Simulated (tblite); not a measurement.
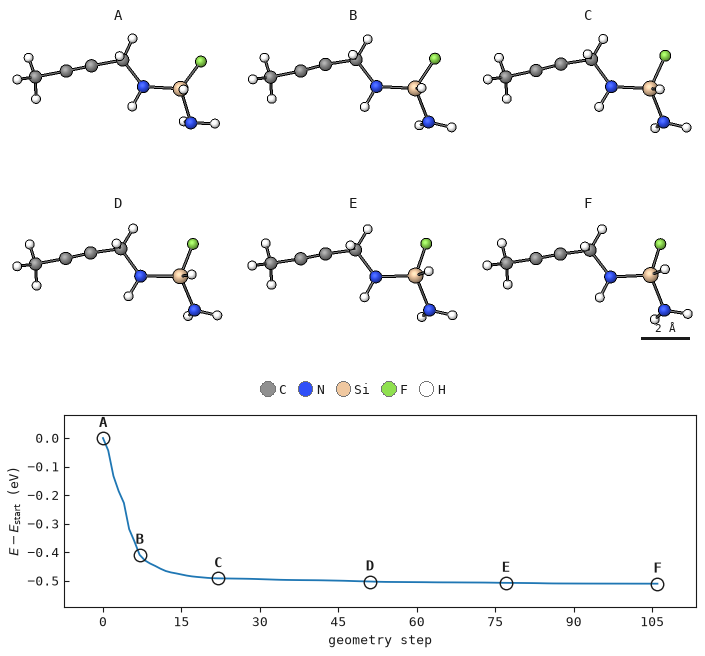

Frames of a relaxation of C$_{4}$H$_{9}$FN$_{2}$Si, marked on the history of the run. Style: ball-and-stick. Shown from a free direction.

Computed with GFN2-xTB geometry optimisation, gas phase (tblite). 

What happens along the run?

The atom that moves furthest after the best rigid fit is an H atom (0.68 Å). Largest moves by element: H 0.68 Å, F 0.58 Å, N 0.28 Å, C 0.24 Å, Si 0.16 Å. Near-neighbour distances that change, for instance: N–Si 1.673 → 1.713 Å, C–C 1.483 → 1.453 Å, C–H 1.084 → 1.102 Å, F–Si 1.603 → 1.621 Å. Bond angles that change, for instance: Si–N–H 105.5° → 119.2°, Si–N–H 107.0° → 118.1°, F–Si–H 114.0° → 102.9°. Over 106 geometry steps the energy falls by 0.510 eV. From step 0 to 7: F and H atoms move most (0.18 Å), energy −0.409 eV. From step 7 to 22: the F atom moves most (0.24 Å), energy −0.082 eV. From step 22 to 51: the F atom moves most (0.22 Å), energy −0.011 eV. From step 51 to 77: an H atom moves most (0.18 Å), energy −0.005 eV. From step 77 to 106: an H atom moves most (0.15 Å), energy −0.003 eV.

The GFN2-xTB geometry optimisation behind this (17 atoms in its input) took 1.2 s of wall time on one thread of Arm Neoverse N1, with a peak memory of 0.18 GiB. The host was shared, so the time is rough.
